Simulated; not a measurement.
# The 1T-SbSI bilayer (AA) between two gates, part 2 of 4

How does the 1T-SbSI bilayer (AA) take up charge from its gate?

Plane-wave DFT, PBE-D3(BJ), built-in PAW (the session's first sound run).

So far. Step 2 (Relaxation): The lattice constant a goes from 4.137 to 4.024 Å.

## Step 3: Gated layer, added electrons 0, start network

The slab is cut off from its images along the normal. A charged sheet stands for each gate, the layer takes the opposite charge, and a barrier ahead of the sheet keeps electrons from leaking to it. The uncharged case sets the zero; a dense mesh is needed because few carriers fill a small part of the zone.

The input, input.yaml:

```yaml
crystal:
  lattice:
    - [4.0236632984, 0.0, 0.0]
    - [-2.0118316492, 3.4845946327, 0.0]
    - [0.0, 0.0, 48.8460437879]
  atoms:
    - { symbol: I, position: [0.6666666667, 0.3333333333, 0.3981898736] }
    - { symbol: Sb, position: [0.0, 0.0, 0.4421135559] }
    - { symbol: S, position: [0.3333333333, 0.6666666667, 0.4693574387] }
    - { symbol: I, position: [0.6666666667, 0.3333333333, 0.5306665447] }
    - { symbol: Sb, position: [0.0, 0.0, 0.5745723663] }
    - { symbol: S, position: [0.3333333333, 0.6666666667, 0.6018101264] }
  periodic: [true, true, false]
  symmetry: { detect: true }
kpoints:
  mp_grid: { grid: [42, 42, 1] }
  band_path:
    path: [[0, 0, 0], [0.5, 0, 0], [0.33333333, 0.33333333, 0], [0, 0, 0]]
    npoints: 16
hamiltonian:
  xc: pbe
  dispersion: d3bj
scf:
  occupations: { method: fermi_dirac, width: 0.02585 }
  convergence: { dr2_threshold: 1.0e-10 }
output:
  forces: true
  eigenvalues: true
  dos: { projected: true, e_range: [-3, 3], de: 0.01 }
  write_potential: true
  write_density: true
  volumetric_format: npy
  elf: true
external_charges:
  - { charge: 0, barrier: 10, axis: 3, height: 31.896, sigma: 0.25 }
  - { charge: 0, barrier: 10, axis: 3, height: 16.95, sigma: 0.25 }
```

On the command line:

```console
$ dft run input.yaml --threads 4 --pin off --max-ram 12288MiB --backend cpu --events-out ev --progress --plain --runs-dir out
```

Numbers of over 12 decimals in the logs are rounded to 6 here.

The program printed:

```text
[...]
Crystal: 6 atoms, lattice volume = 684.862 Å³
Basis set: ecut = 420 eV, 13447 PW (Γ), exchange–correlation on 54×54×720 points (8 copies of the dense FFT grid, shifted against one another)
Bands: 46, of which v1, the nominal top of the filled ones, is band 38 counted from 1 (37 counted from 0)
Symmetry: 6 space group operations
[...]
k-points: 169 of 1764 (time reversal used)
[...]
SCF iter   1: F=—  HF=-29802.181401 eV  |F-HF|=—  |Δ(HF+E_count)|=         —  Δρ=1.01e-3  dr2=3.60e-2  ethr=1.77e-3  ⟨swp⟩=21.4  Hψ=61335  notcnv=0  defer=40
[...]
SCF iter  13: F=-29802.177528 eV  HF=-29802.177528 eV  |F-HF|=1.69e-9  |Δ(HF+E_count)|=   1.37e-9  Δρ=7.47e-8  dr2=9.83e-11  ethr=1.00e-12  ⟨swp⟩=23.2  Hψ=66261  notcnv=0
SCF 1 converged in 13 iterations: F = -29802.177528 eV  dr2 = 9.83e-11
  Residual-converged pass: ⟨swp⟩=1.0  Hψ=8468  notcnv=0  max |occ|·‖R‖ = 7.0e-9 eV (tolerance 1.0e-8 eV)  dr2=9.83e-11  dr2_onsite=4.29e-12  max |Δocc| = 1.0e-20
[...]
NSCF: frozen V_eff on 49 k-points
WARN: The output density's exchange-correlation potential varies sharply where the density is thin. Do not read a vacuum level from v_tot or v_xc, or from such a field of the output density. On a cell that repeats whose density bears no net charge and no dipole along the vacuum's axis use v_es (v_loc + v_h of the components); under efield.dipole_correction with no amplitude use v_es + v_field, which holds any externa [...]
SCF converged after 13 iterations
Free energy (F): -29802.177528 eV
[...]
Internal energy: -29802.177528 eV  (E = F + TS)
E sigma→0 (E₀):  -29802.177528 eV
Fermi energy:    -4.730811 eV
[...]
--- Forces (eV/Å), atoms and charges each counted from 1 ---
  atom   1  I      0.00000000     0.00000000     0.20318234
  atom   2  Sb    -0.00000000     0.00000000     0.01067565
  atom   3  S      0.00000000    -0.00000000    -0.00420771
  atom   4  I      0.00000000     0.00000000     0.00291747
  atom   5  Sb    -0.00000000     0.00000000    -0.01682709
  atom   6  S      0.00000000    -0.00000000    -0.09090062
  external charge   1     0.00000000     0.00000000     0.10822117
  external charge   2     0.00000000     0.00000000    -0.21306038
  max |Σ_I F_I| component, the external charges' with the atoms': 8.28e-7 eV/Å
--- Band table (eV; the first three rows and the last of 169) ---
  k-point 0: bands = [... 34 lower, -6.3018, -6.0342, -6.0342, -5.8989, -4.1055, -3.6755, -3.4441, -3.4441, ... 4 higher]
  k-point 1: bands = [... 34 lower, -6.2855, -6.0460, -6.0363, -5.8668, -4.0838, -3.6781, -3.4340, -3.4241, ... 4 higher]
  k-point 2: bands = [... 34 lower, -6.3139, -6.0425, -6.0348, -5.7937, -4.0321, -3.6751, -3.4042, -3.3821, ... 4 higher]
  k-point 168: bands = [... 34 lower, -7.0414, -7.0021, -6.3195, -5.7997, -2.7225, -2.6320, -2.1010, -2.0647, ... 4 higher]
```

Wall time 3.9 min (4 threads of Arm Neoverse V2, shared host); peak memory 3.5 GiB; 16 min of CPU time.

This step gave:

| Quantity | Value |
| --- | --- |
| gap on the k-mesh | 1.325 eV |
| gap along the path | 1.328 eV |
| smallest direct gap along the path | 1.561 eV |
| gap, the smaller of path and mesh | 1.325 eV |
| potential beyond the upper barrier and gate, less the barrier, from the Fermi level | 5.151 eV |

Running mean over a fixed 2.6 Å (it still follows the layers) of the planar mean; beyond a gate it holds the 10 eV model barrier. Electron's electrostatic potential energy less the Fermi level against z:

```tsv
z (Å)	electron's electrostatic potential energy less the Fermi level (eV)
5.0	14.3
7.5	14.3
10.0	14.3
12.5	14.3
15.0	14.3
17.5	6.32
20.0	-2.33
22.5	-4.76
25.0	0.983
27.5	-3.91
30.0	-0.180
32.5	12.5
35.0	15.2
37.5	15.2
40.0	15.2
42.5	15.2
45.0	15.2
```

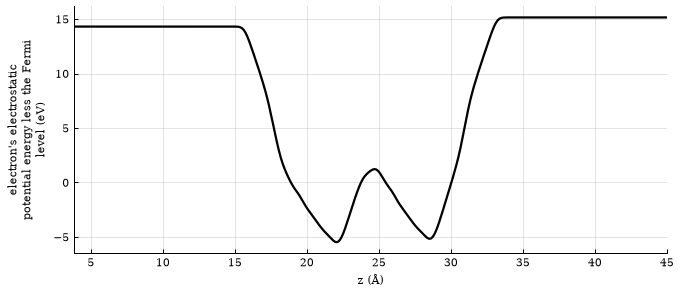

Electron's electrostatic potential energy less the Fermi level, plotted against z.

The density of states has structure finer than the step of the table below, so its rows give means over 0.25 eV, whole bins alone (the curve runs from -3 to 2.62 eV). Peaks (eV: height): -2.880: 10.5, -2.730: 11.4, -2.400: 15.2, -2.160: 9.87, 1.500: 9.94, 2.340: 16.6, 2.370: 22.0.

Density of states against energy, zero at the Fermi level of the run, which the smearing sets inside the gap; means over each step:

```tsv
energy (eV)	density of states (states/eV a cell)
-2.75	6.83
-2.50	5.17
-2.25	7.55
-2.00	5.71
-1.75	4.40
-1.50	5.45
-1.25	4.57
-1.00	4.54
-0.75	2.23
-0.50	0
-0.25	0
0.00	0
0.25	0
0.50	0.00213
0.75	0.918
1.00	2.82
1.25	3.12
1.50	5.05
1.75	4.85
2.00	5.46
2.25	9.65
```

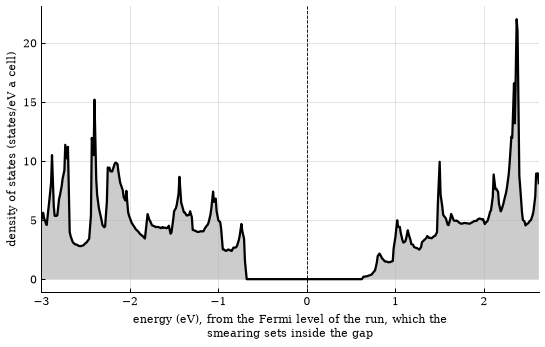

Density of states, plotted against energy.

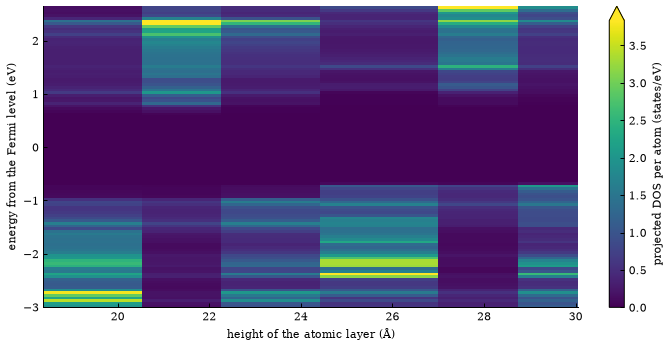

Projected DOS per atom over height of the atomic layer and energy from the Fermi level. Layers: I Sb S I Sb S from below.

Electronic bands along the path, in eV, zero at the Fermi level of the run, which the smearing sets inside the gap:

```tsv
point	band 35	band 36	band 37	band 38	band 39	band 40	band 41	band 42
Γ	-1.57	-1.30	-1.30	-1.17	0.63	1.06	1.29	1.29
M	-2.13	-2.07	-1.81	-1.52	0.97	1.47	2.33	2.34
K	-2.31	-2.27	-1.59	-1.07	2.01	2.10	2.63	2.67
Γ	-1.57	-1.30	-1.30	-1.17	0.63	1.06	1.29	1.29
```

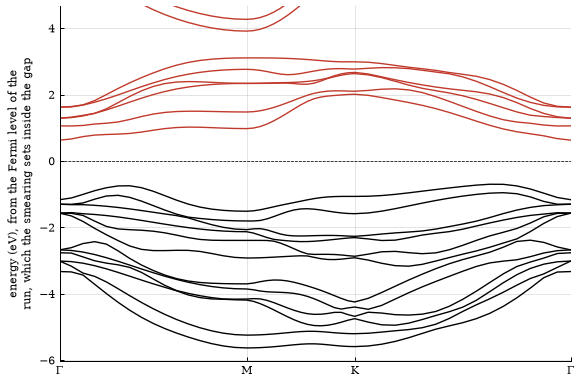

Electronic bands along the path; lines of filled and empty bands in two colours.

Force by atom:

```tsv
atom	x (eV/Å)	y (eV/Å)	z (eV/Å)	size
I1	0.000	0.000	0.203	0.203
Sb2	0.000	0.000	0.011	0.011
S3	0.000	0.000	-0.004	0.004
I4	0.000	0.000	0.003	0.003
Sb5	0.000	0.000	-0.017	0.017
S6	0.000	0.000	-0.091	0.091
```

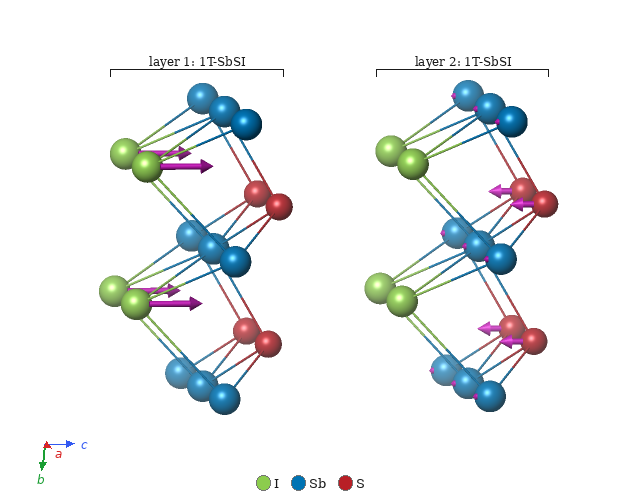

Force as arrows, the longest 0.203 eV/Å. 2×2×1 cells are drawn. Some periodic images of atoms are drawn too.

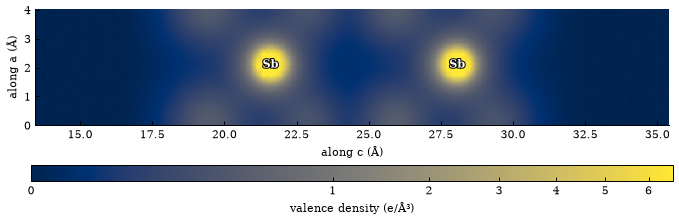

Valence density in the ca plane at fractional y = 0.000, with atoms of Sb within 0.2 Å of it. It is the smooth field of the valence electrons, not physical close to the nuclei. The map starts off the cell's origin, so that atoms lie inside it. The colour scale is stretched toward low values. The far vacuum is left out of the map.

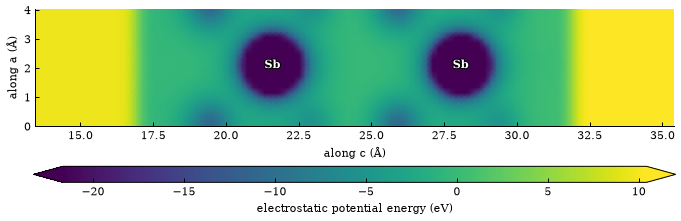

Electrostatic potential energy in the ca plane at fractional y = 0.000, with atoms of Sb within 0.2 Å of it. With pseudopotentials it is smooth inside the atoms' cores, unlike the true potential. The map starts off the cell's origin, so that atoms lie inside it. The far vacuum is left out of the map.

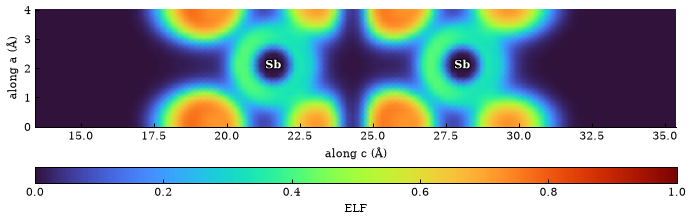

ELF in the ca plane at fractional y = 0.000, with atoms of Sb within 0.2 Å of it. It is the smooth field of the valence electrons, not physical close to the nuclei. The map starts off the cell's origin, so that atoms lie inside it. The far vacuum is left out of the map.

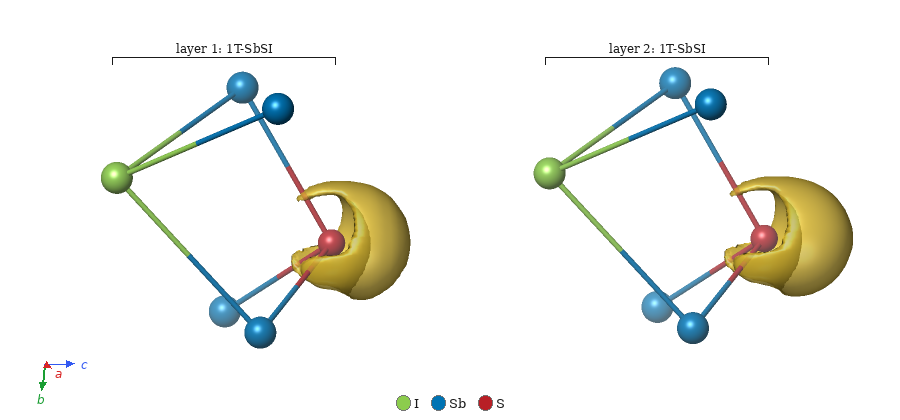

Surface of ELF = 0.85.

The gap, the smaller of path and mesh, is 1.325 eV.

## Step 4: Gated layer, added electrons 0.5×10¹³ per cm²

input.yaml, as its differences from that of step 3:

```diff
@@ -14,2 +14,3 @@
   symmetry: { detect: true }
+total_charge: -0.00701
 kpoints:
@@ -28,3 +29,2 @@
   eigenvalues: true
-  dos: { projected: true, e_range: [-3, 3], de: 0.01 }
   write_potential: true
@@ -32,5 +32,6 @@
   volumetric_format: npy
-  elf: true
 external_charges:
   - { charge: 0, barrier: 10, axis: 3, height: 31.896, sigma: 0.25 }
+  - { charge: 0.003505, axis: 3, height: 33.396, sigma: 0.33 }
   - { charge: 0, barrier: 10, axis: 3, height: 16.95, sigma: 0.25 }
+  - { charge: 0.003505, axis: 3, height: 15.45, sigma: 0.33 }
```

The program printed:

```text
[...]
Crystal: 6 atoms, lattice volume = 684.862 Å³
Basis set: ecut = 420 eV, 13447 PW (Γ), exchange–correlation on 54×54×720 points (8 copies of the dense FFT grid, shifted against one another)
Bands: 46, of which v1, the nominal top of the filled ones, is band 38 counted from 1 (37 counted from 0)
Symmetry: 6 space group operations
[...]
k-points: 169 of 1764 (time reversal used)
[...]
SCF iter   1: F=—  HF=-29803.161898 eV  |F-HF|=—  |Δ(HF+E_count)|=         —  Δρ=1.56e-2  dr2=4.27e0  ethr=3.10e-3  ⟨swp⟩=22.5  Hψ=60134  notcnv=0
[...]
SCF iter  16: F=-29802.205879 eV  HF=-29802.205879 eV  |F-HF|=1.31e-9  |Δ(HF+E_count)|=   2.71e-9  Δρ=5.89e-8  dr2=3.08e-11  ethr=1.00e-12  ⟨swp⟩=27.2  Hψ=66753  notcnv=0
SCF 1 converged in 16 iterations: F = -29802.205879 eV  dr2 = 3.08e-11
[...]
SCF converged after 16 iterations
Free energy (F): -29802.205879 eV
[...]
Internal energy: -29802.205459 eV  (E = F + TS)
E sigma→0 (E₀):  -29802.205669 eV
Entropy (-TS):   -0.000420 eV (-0.070 meV/atom)
Fermi energy:    -3.929484 eV
[...]
--- Forces (eV/Å), atoms and charges each counted from 1 ---
  atom   1  I      0.00000000     0.00000000     0.20566788
  atom   2  Sb    -0.00000000     0.00000000     0.01010356
  atom   3  S     -0.00000000    -0.00000000    -0.00392619
  atom   4  I      0.00000000     0.00000000     0.00956871
  atom   5  Sb     0.00000000     0.00000000    -0.02851084
  atom   6  S      0.00000000    -0.00000000    -0.08698425
  external charge   1     0.00000000     0.00000000     0.10955592
  external charge   2     0.00000000     0.00000000    -0.00007900
  external charge   3     0.00000000     0.00000000    -0.21547677
  external charge   4     0.00000000     0.00000000     0.00007872
  max |Σ_I F_I| component, the external charges' with the atoms': 2.24e-6 eV/Å
--- Band table (eV; the first three rows and the last of 169) ---
  k-point 0: bands = [... 34 lower, -6.1482, -5.9125, -5.9125, -5.7685, -3.9492, -3.5550, -3.2886, -3.2886, ... 4 higher]
  k-point 1: bands = [... 34 lower, -6.1476, -5.9249, -5.9145, -5.7359, -3.9276, -3.5560, -3.2785, -3.2698, ... 4 higher]
  k-point 2: bands = [... 34 lower, -6.1580, -5.9208, -5.9106, -5.6631, -3.8762, -3.5504, -3.2487, -3.2299, ... 4 higher]
  k-point 168: bands = [... 34 lower, -6.9110, -6.8755, -6.1729, -5.6728, -2.5765, -2.4911, -1.9483, -1.9389, ... 4 higher]
```

Wall time 4.2 min (4 threads); peak memory 3.5 GiB; 17 min of CPU time.

Numbers from this step:

```
energy at zero smearing                                                             : -29802.2057 eV
potential beyond the upper barrier and gate, less the barrier, from the Fermi level : 4.323 eV
```

The electronic bands at the labelled points (eV, zero at the Fermi level):

```tsv
point	band 35	band 36	band 37	band 38	band 39	band 40	band 41	band 42
Γ	-2.22	-1.98	-1.98	-1.84	-0.02	0.37	0.64	0.64
M	-2.78	-2.73	-2.49	-2.19	0.32	0.80	1.67	1.69
K	-2.98	-2.95	-2.24	-1.74	1.35	1.44	1.98	1.99
Γ	-2.22	-1.98	-1.98	-1.84	-0.02	0.37	0.64	0.64
```

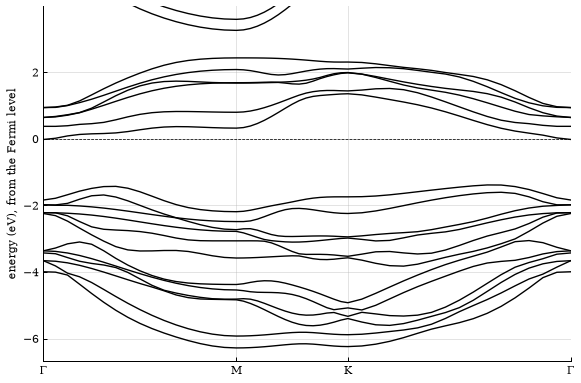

Electronic bands along the path.

Force by atom:

```tsv
atom	x (eV/Å)	y (eV/Å)	z (eV/Å)	size
I1	0.000	0.000	0.206	0.206
Sb2	0.000	0.000	0.010	0.010
S3	0.000	0.000	-0.004	0.004
I4	0.000	0.000	0.010	0.010
Sb5	0.000	0.000	-0.029	0.029
S6	0.000	0.000	-0.087	0.087
```

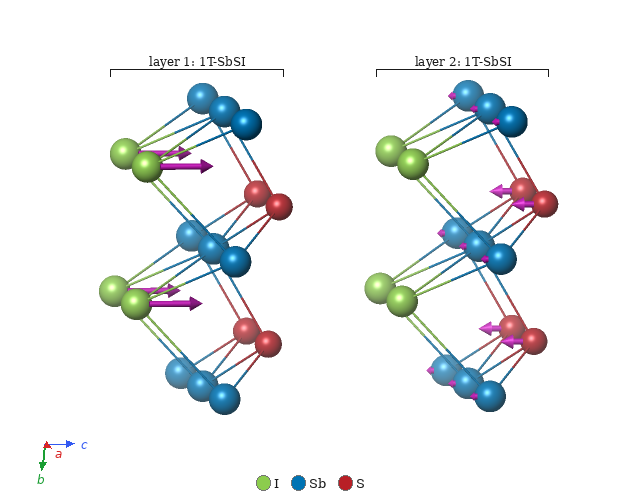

Force as arrows, the longest 0.206 eV/Å. 2×2×1 cells are drawn. Some periodic images of atoms are drawn too.

Against the uncharged case this takes +0.80 V.

## Step 5: Gated layer, added electrons -0.5×10¹³ per cm²

input.yaml, as its differences from that of step 4:

```diff
@@ -14,3 +14,3 @@
   symmetry: { detect: true }
-total_charge: -0.00701
+total_charge: 0.00701
 kpoints:
@@ -34,4 +34,4 @@
   - { charge: 0, barrier: 10, axis: 3, height: 31.896, sigma: 0.25 }
-  - { charge: 0.003505, axis: 3, height: 33.396, sigma: 0.33 }
+  - { charge: -0.003505, axis: 3, height: 33.396, sigma: 0.33 }
   - { charge: 0, barrier: 10, axis: 3, height: 16.95, sigma: 0.25 }
-  - { charge: 0.003505, axis: 3, height: 15.45, sigma: 0.33 }
+  - { charge: -0.003505, axis: 3, height: 15.45, sigma: 0.33 }
```

The program printed:

```text
[...]
Crystal: 6 atoms, lattice volume = 684.862 Å³
Basis set: ecut = 420 eV, 13447 PW (Γ), exchange–correlation on 54×54×720 points (8 copies of the dense FFT grid, shifted against one another)
Bands: 46, of which v1, the nominal top of the filled ones, is band 38 counted from 1 (37 counted from 0)
Symmetry: 6 space group operations
[...]
k-points: 169 of 1764 (time reversal used)
[...]
--- Band table (eV; the first three rows and the last of 169) ---
  k-point 0: bands = [... 34 lower, -6.4212, -6.1886, -6.1886, -6.0410, -4.2239, -3.8284, -3.5661, -3.5661, ... 4 higher]
  k-point 1: bands = [... 34 lower, -6.4184, -6.1998, -6.1906, -6.0088, -4.2024, -3.8295, -3.5560, -3.5471, ... 4 higher]
  k-point 2: bands = [... 34 lower, -6.4310, -6.1969, -6.1835, -5.9360, -4.1514, -3.8240, -3.5262, -3.5067, ... 4 higher]
  k-point 168: bands = [... 34 lower, -7.1835, -7.1468, -6.4459, -5.9456, -2.8500, -2.7633, -2.2242, -2.2108, ... 4 higher]
[key lines of the parts left out:]
SCF converged after 16 iterations
Free energy (F): -29802.139612 eV
Fermi energy:    -5.515768 eV
```

The job ended after 4.5 min (4 threads; peak memory 3.5 GiB).

Electronic bands along the path, in eV, zero at the Fermi level:

```tsv
point	band 35	band 36	band 37	band 38	band 39	band 40	band 41	band 42
Γ	-0.91	-0.67	-0.67	-0.53	1.29	1.69	1.95	1.95
M	-1.47	-1.42	-1.18	-0.88	1.63	2.11	2.99	3.00
K	-1.67	-1.63	-0.93	-0.43	2.67	2.75	3.29	3.31
Γ	-0.91	-0.67	-0.67	-0.53	1.29	1.69	1.95	1.95
```

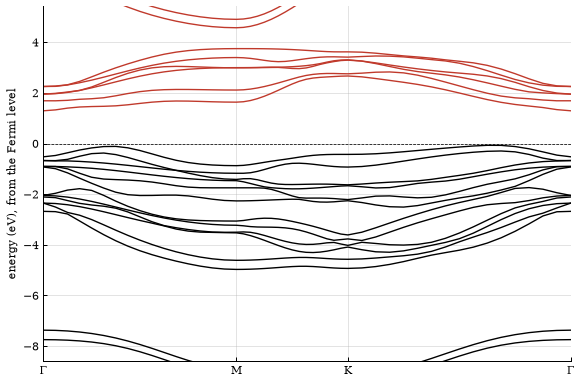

Electronic bands along the path; lines of filled and empty bands in two colours.

Against the uncharged case this takes -0.78 V.

[end of part 2 of 4]

[Logs are printed without paths, hosts, clocks, repeated set-up lines and the standing remarks that a program may print on its own settings, such as how far it seeks lower states.]

[Hosts, paths, dates, database ids (printed as entryN), source tags and the programs' standing remarks are cut or masked in the printed files.]

[Maps of the electrostatic potential energy from the program leave out the sawtooth potential of an applied field or a dipole correction, so their vacuum need not be flat; planar profiles and work functions include it.]
